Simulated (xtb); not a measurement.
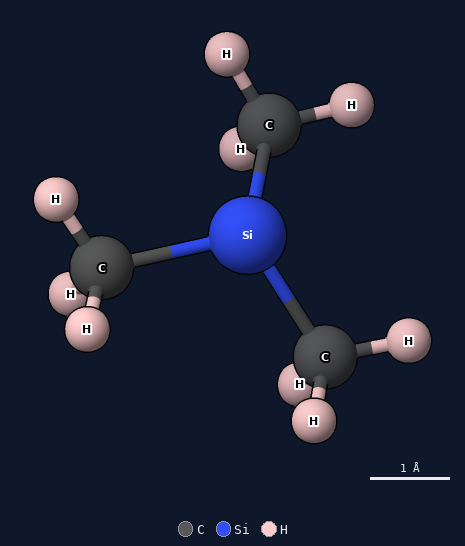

Fig. 1: The input geometry (ball-and-stick view, seen at a tilt). Bond lengths as drawn: C–H 1.09 Å and C–Si 1.91 Å.

## C3H9Si: geometry relaxation (part 1 of 3)

The run: geometry relaxation of C3H9Si, multiplicity 2, SMILES C[Si](C)C. Method and program: GFN1-xTB (xtb 6.7.1).

The geometry comes from this level: GFN2-xTB.

## The program's output
```
* xtb version 6.7.1
   ID    Z sym.   atoms
    1    6 C      1, 3, 4
    2   14 Si     2
    3    1 H      5-13

           -------------------------------------------------
          |                Calculation Setup                |
           -------------------------------------------------

          program call               : xtb start.xyz -o vtight --gfn 1 --parallel 1
          coordinate file            : start.xyz
          omp threads                :                     1

           -------------------------------------------------
          |                 G F N 1 - x T B                 |
           -------------------------------------------------

      * Hamiltonian:
        H0-scaling (s, p, d)           1.850000    2.250000    2.000000
        zeta-weighting                 0.000000
      * Dispersion:
        s8                             2.400000
        a1                             0.630000
        a2                             5.000000
        s9                             0.000000
      * Repulsion:
        kExp                           1.500000
        rExp                           1.000000
      * Coulomb:
        alpha                          2.000000
        third order                    atomic
        anisotropic                    false
      * Halogen bond correction:
        rad-scale                      1.300000
        damping                        0.440000

          ...................................................
          :                      SETUP                      :
          :.................................................:
          :  # basis functions                  40          :
          :  # atomic orbitals                  39          :
          :  # shells                           27          :
          :  # electrons                        25          :
          :  # halogen bonds                     0          :
          :  max. iterations                   250          :
          :  Hamiltonian                  GFN1-xTB          :
          :  restarted?                      false          :
          :  GBSA solvation                  false          :
          :  PC potential                    false          :
          :  electronic temp.          300.0000000     K    :
          :  accuracy                    1.0000000          :
          :  -> integral cutoff          0.2500000E+02      :
          :  -> integral neglect         0.1000000E-07      :
          :  -> SCF convergence          0.1000000E-05 Eh   :
          :  -> wf. convergence          0.2000000E-04 e    :
          :  Broyden damping             0.4000000          :
          :  net charge                          0          :
          :  unpaired electrons                  1          :
          ...................................................

 iter      E             dE          RMSdq      gap      omega  full diag
   1    -13.1398561 -0.131399E+02  0.753E+00    4.03       0.0  T
   2    -13.1440396 -0.418352E-02  0.459E+00    4.06       1.0  T
   3    -13.1443946 -0.354968E-03  0.341E-01    4.11       1.0  T
   4    -13.1447067 -0.312101E-03  0.325E-02    4.10       1.0  T
   5    -13.1447085 -0.178653E-05  0.100E-02    4.10       2.8  T
   6    -13.1447085 -0.203867E-07  0.376E-03    4.10       7.4  T
   7    -13.1447085 -0.642801E-07  0.104E-04    4.10     267.5  T
   8    -13.1447085 -0.632863E-10  0.204E-05    4.10    1357.4  T

   *** convergence criteria satisfied after 8 iterations ***

         #    Occupation            Energy/Eh            Energy/eV
      -------------------------------------------------------------
         1        2.0000           -0.6306304             -17.1603
       ...           ...                  ...                  ...
         7        2.0000           -0.5105600             -13.8930
         8        2.0000           -0.5024249             -13.6717
         9        2.0000           -0.5022715             -13.6675
        10        2.0000           -0.4967430             -13.5171
        11        2.0000           -0.4297096             -11.6930
        12        2.0000           -0.4295639             -11.6890
        13        1.0000           -0.3063062              -8.3350 (HOMO)
        14                         -0.1558114              -4.2398 (LUMO)
        15                         -0.1555847              -4.2337
        16                         -0.1469102              -3.9976
        17                         -0.0927499              -2.5239
        18                         -0.0927269              -2.5232
       ...                                ...                  ...
        39                          0.8165354              22.2191
      -------------------------------------------------------------
                  HL-Gap            0.1504948 Eh            4.0952 eV
             Fermi-level           -0.2994969 Eh           -8.1497 eV

 SCC (total)                   0 d,  0 h,  0 min,  0.011 sec
 SCC setup                      ...        0 min,  0.000 sec (  1.459%)
 Dispersion                     ...        0 min,  0.000 sec (  0.392%)
 classical contributions        ...        0 min,  0.000 sec (  0.177%)
 integral evaluation            ...        0 min,  0.003 sec ( 24.758%)
 iterations                     ...        0 min,  0.003 sec ( 22.713%)
 molecular gradient             ...        0 min,  0.006 sec ( 48.635%)
 printout                       ...        0 min,  0.000 sec (  1.761%)

         :::::::::::::::::::::::::::::::::::::::::::::::::::::
         ::                     SUMMARY                     ::
         :::::::::::::::::::::::::::::::::::::::::::::::::::::
         :: total energy             -12.963397201830 Eh    ::
         :: gradient norm              0.025505863700 Eh/a0 ::
         :: HOMO-LUMO gap              4.095171324246 eV    ::
         ::.................................................::
         :: SCC energy               -13.144708542443 Eh    ::
         :: -> electrostatic           0.001879677792 Eh    ::
         :: repulsion energy           0.185538140491 Eh    ::
         :: dispersion energy         -0.004226799878 Eh    ::
         :: halogen bond corr.         0.000000000000 Eh    ::
         :: add. restraining           0.000000000000 Eh    ::
         :: total charge              -0.000000000000 e     ::
         :::::::::::::::::::::::::::::::::::::::::::::::::::::

      -----------------------------------------------------------
     |                   =====================                   |
     |                        A N C O P T                        |
     |                   =====================                   |
     |               Approximate Normal Coordinate               |
     |                Rational Function Optimizer                |
      -----------------------------------------------------------
      -----------------------------------------------------------
     |                   =====================                   |
     |                        A N C O P T                        |
     |                   =====================                   |
     |               Approximate Normal Coordinate               |
     |                Rational Function Optimizer                |
      -----------------------------------------------------------

          ...................................................
          :                      SETUP                      :
          :.................................................:
          :   optimization level         verytight          :
          :   max. optcycles                   260          :
          :   ANC micro-cycles                  20          :
          :   degrees of freedom                33          :
          :.................................................:
          :   RF solver                   davidson          :
          :   write xtbopt.log                true          :
          :   linear?                        false          :
          :   energy convergence         0.1000000E-06 Eh   :
          :   grad. convergence          0.2000000E-03 Eh/α :
          :   maxmium RF displ.          1.0000000          :
          :   Hlow (freq-cutoff)         0.1000000E-01      :
          :   Hmax (freq-cutoff)         5.0000000          :
          :   S6 in model hess.         20.0000000          :
          ...................................................

generating ANC from exact Hessian ...
Using Lindh-Hessian (1995)
 Shifting diagonal of input Hessian by    6.7070164675396178E-003
 Lowest  eigenvalues of input Hessian
    0.000000    0.000000    0.000000    0.000000    0.000000    0.000000
    0.010000    0.010004    0.010191    0.010853    0.010863    0.012397
    0.039075    0.039125    0.039520    0.040376    0.040780    0.040786
 Highest eigenvalues
    1.073129    1.073727    1.077356    1.079879    1.088886    1.089179

........................................................................
.............................. CYCLE    1 ..............................
........................................................................

 iter      E             dE          RMSdq      gap      omega  full diag
   1    -13.1447085 -0.131447E+02  0.914E-07    4.10       0.0  T
   2    -13.1447085  0.710543E-14  0.541E-07    4.10   51275.2  T
   3    -13.1447085 -0.355271E-14  0.856E-08    4.10  100000.0  T
     SCC iter.                  ...        0 min,  0.001 sec
     gradient                   ...        0 min,  0.006 sec
 * total energy  :   -12.9633972 Eh     change       -0.9610091E-12 Eh
   gradient norm :     0.0255058 Eh/α   predicted     0.0000000E+00 (-100.00%)
   displ. norm   :     0.2508290 α      lambda       -0.4110967E-02
   maximum displ.:     0.1841704 α      in ANC's #6, #13, #10, ...

........................................................................
.............................. CYCLE    2 ..............................
........................................................................

 iter      E             dE          RMSdq      gap      omega  full diag
   1    -13.1348115 -0.131348E+02  0.136E-01    4.15       0.0  T
   2    -13.1348316 -0.200176E-04  0.706E-02    4.15       1.0  T
   3    -13.1348322 -0.653521E-06  0.170E-02    4.16       1.6  T
   4    -13.1348326 -0.352719E-06  0.394E-03    4.16       7.0  T
   5    -13.1348326 -0.751841E-08  0.669E-04    4.16      41.5  T
   6    -13.1348326 -0.893857E-09  0.132E-04    4.16     209.5  T
   7    -13.1348326 -0.202606E-09  0.537E-06    4.16    5167.0  T
     SCC iter.                  ...        0 min,  0.002 sec
     gradient                   ...        0 min,  0.006 sec
 * total energy  :   -12.9653266 Eh     change       -0.1929400E-02 Eh
   gradient norm :     0.0056404 Eh/α   predicted    -0.2184803E-02 (  13.24%)
   displ. norm   :     0.0812351 α      lambda       -0.3474347E-03
   maximum displ.:     0.0766553 α      in ANC's #10, #13, #6, ...

........................................................................
.............................. CYCLE    3 ..............................
........................................................................

 iter      E             dE          RMSdq      gap      omega  full diag
   1    -13.1323104 -0.131323E+02  0.190E-02    4.14       0.0  T
   2    -13.1323115 -0.111795E-05  0.778E-03    4.14       3.6  T
   3    -13.1323115 -0.314390E-07  0.330E-03    4.14       8.4  T
   4    -13.1323116 -0.706119E-08  0.633E-04    4.14      43.8  T
   5    -13.1323116 -0.572172E-09  0.277E-05    4.14    1001.2  T
   6    -13.1323116 -0.698108E-12  0.638E-06    4.14    4344.9  T
     SCC iter.                  ...        0 min,  0.002 sec
     gradient                   ...        0 min,  0.005 sec
 * total energy  :   -12.9655205 Eh     change       -0.1939333E-03 Eh
   gradient norm :     0.0020174 Eh/α   predicted    -0.1748650E-03 (  -9.83%)
   displ. norm   :     0.0455452 α      lambda       -0.3376622E-04
   maximum displ.:     0.0421427 α      in ANC's #6, #10, #13, ...

........................................................................
.............................. CYCLE    4 ..............................
........................................................................

 iter      E             dE          RMSdq      gap      omega  full diag
   1    -13.1320161 -0.131320E+02  0.386E-03    4.14       0.0  T
   2    -13.1320161 -0.204529E-08  0.233E-03    4.14      11.9  T
   3    -13.1320161 -0.215117E-10  0.161E-04    4.14     172.6  T
   4    -13.1320161 -0.126395E-09  0.690E-05    4.14     402.1  T
     SCC iter.                  ...        0 min,  0.001 sec
     gradient                   ...        0 min,  0.006 sec
 * total energy  :   -12.9655447 Eh     change       -0.2419724E-04 Eh
   gradient norm :     0.0013672 Eh/α   predicted    -0.1691697E-04 ( -30.09%)
   displ. norm   :     0.0716308 α      lambda       -0.1790850E-04
   maximum displ.:     0.0690372 α      in ANC's #6, #10, #1, ...

........................................................................
.............................. CYCLE    5 ..............................
........................................................................
```

Timing: the xtb run behind this (13 atoms in its input) took 0.17 s on one thread of Intel Xeon at 2.7 GHz. Command: `xtb start.xyz -o vtight --gfn 1 --parallel 1 | tee xtb.out`. The host was shared with other jobs, which can slow a run.
